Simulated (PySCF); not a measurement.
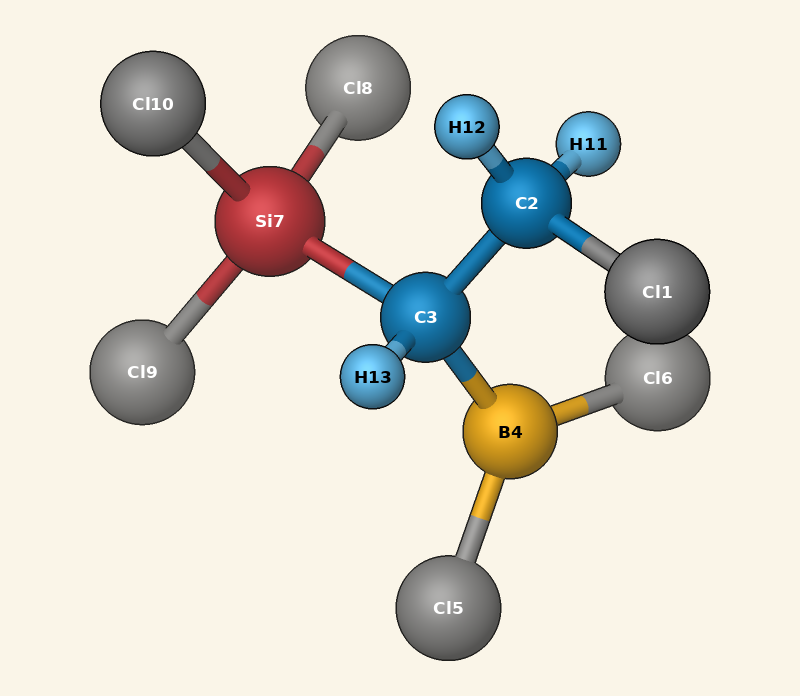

Computed geometry: GFN2-xTB optimisation. No frequency run is at hand to confirm it as a minimum. Electric field gradients from the ground-state density, PBE0/pcSseg-1 (PySCF 2.14.0), non-relativistic apart from any core potentials.

Give the largest field-gradient component, the quadrupole coupling constant and the asymmetry for 35Cl at Cl1 (Q = −81.7 mb), 11B at B4 (Q = 40.59 mb), 35Cl at Cl5 (Q = −81.7 mb), 35Cl at Cl6 (Q = −81.7 mb), 35Cl at Cl8 (Q = −81.7 mb), 35Cl at Cl9 (Q = −81.7 mb), 35Cl at Cl10 (Q = −81.7 mb), 2H at H11 (Q = 2.86 mb), 2H at H12 (Q = 2.86 mb), 2H at H13 (Q = 2.86 mb).

| atom | V_zz (a.u.) | e²qQ/h (MHz) | η |
| --- | --- | --- | --- |
| Cl1 | 3.971 | −76.2 | 0.04 |
| B4 | 0.357 | 3.41 | 0.56 |
| Cl5 | 2.071 | −39.8 | 0.72 |
| Cl6 | 2.053 | −39.4 | 0.68 |
| Cl8 | 2.227 | −42.7 | 0.03 |
| Cl9 | 2.259 | −43.4 | 0.03 |
| Cl10 | 2.228 | −42.8 | 0.02 |
| H11 | 0.296 | 0.199 | 0.05 |
| H12 | 0.298 | 0.200 | 0.06 |
| H13 | 0.298 | 0.200 | 0.04 |

The geometry is semi-empirical. Around B, Si such bond lengths and angles can be off by a tenth of an ångström or more and by several degrees, and values that hang on the shape move with them.

Run time: the PBE0/pcSseg-1 NMR shielding run behind this (13 atoms in its input) took 1.9 min on one thread of Arm Neoverse V1, with a peak memory of 1 GiB. The host was shared, so the time is rough.
